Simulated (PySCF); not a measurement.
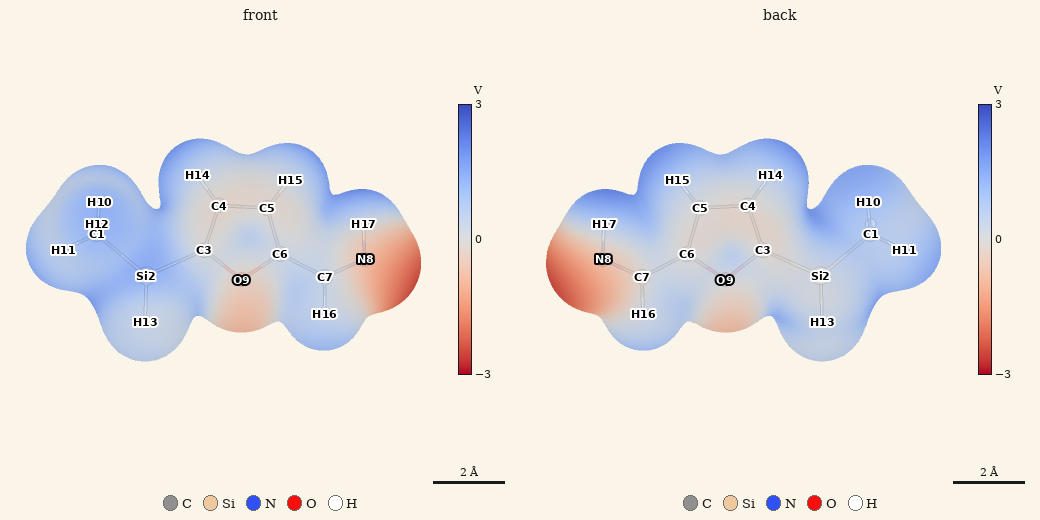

The picture shows: C$_{6}$H$_{8}$NOSi (SMILES [H]/N=C\c1ccc([SiH]C)o1) (doublet). The electrostatic potential painted on the density surface at 0.004 e/bohr³, seen from the front and from behind; the colour scale runs from red (negative) to blue (positive).

Geometry: GFN2-xTB.

The calculation used UKS B3LYP, pcH-1 on C H N O Si, non-relativistic, mean-field spin-orbit, GIAO in PySCF 2.14.0, density-fitted response routines.

```xyz
17

C    -3.5646   -0.2131    0.1325
Si   -1.9439   -1.1493    0.4055
C    -0.3909   -0.2490    0.0658
C    -0.0963    0.8688   -0.7083
C     1.2884    1.0083   -0.7086
C     1.7986   -0.0355    0.0490
C     3.1431   -0.3980    0.3906
N     4.2223    0.1890    0.0647
O     0.7700   -0.7973    0.5132
H    -3.5101    0.4222   -0.7471
H    -4.3941   -0.9006   -0.0046
H    -3.8012    0.4203    0.9848
H    -1.8967   -2.1597    1.4480
H    -0.8129    1.5035   -1.1896
H     1.8578    1.7720   -1.2003
H     3.2395   -1.2880    1.0062
H     4.0842    1.0183   -0.5118
```

### Which sites attract a positive test charge, and which a negative one?

A positive charge is drawn to the negative regions and a negative charge to the positive ones. The most negative region (about −2.4 V) lies over N8, the most positive (about +2.0 V) over H17. N8 is a likely acceptor of a hydrogen bond.

Time and hardware: the PySCF run behind this (17 atoms in its input) took 2.3 min of wall time on one thread of Arm Neoverse V2, with a peak memory of 1.1 GiB. The host was shared with other jobs, which can slow a run.
